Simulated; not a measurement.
```xyz
4
charge -1, multiplicity 1
F    -1.7221    0.6514    0.7905
Si    2.4326   -0.2028   -0.4324
Cl    0.3164   -0.8758   -0.7082
H    -1.0108    0.2056    0.3383
```

Describe the molecule in this file.

The species is ClFHSi(-). Judged by distances it falls into 2 fragments: HF, SiCl. The point group is Cs. All atoms lie on one plane.

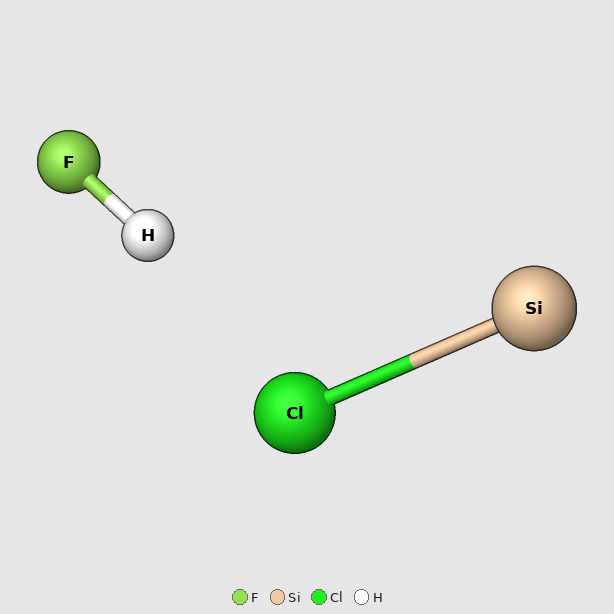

(Drawn from a calculation with the program.)

Cost: the B3LYP-D4/def2-TZVPPD run behind this (4 atoms in its input) took 7 s (wall time) on 2 threads of Arm Neoverse V1. The host was shared, so the time is rough. The program was a development build.
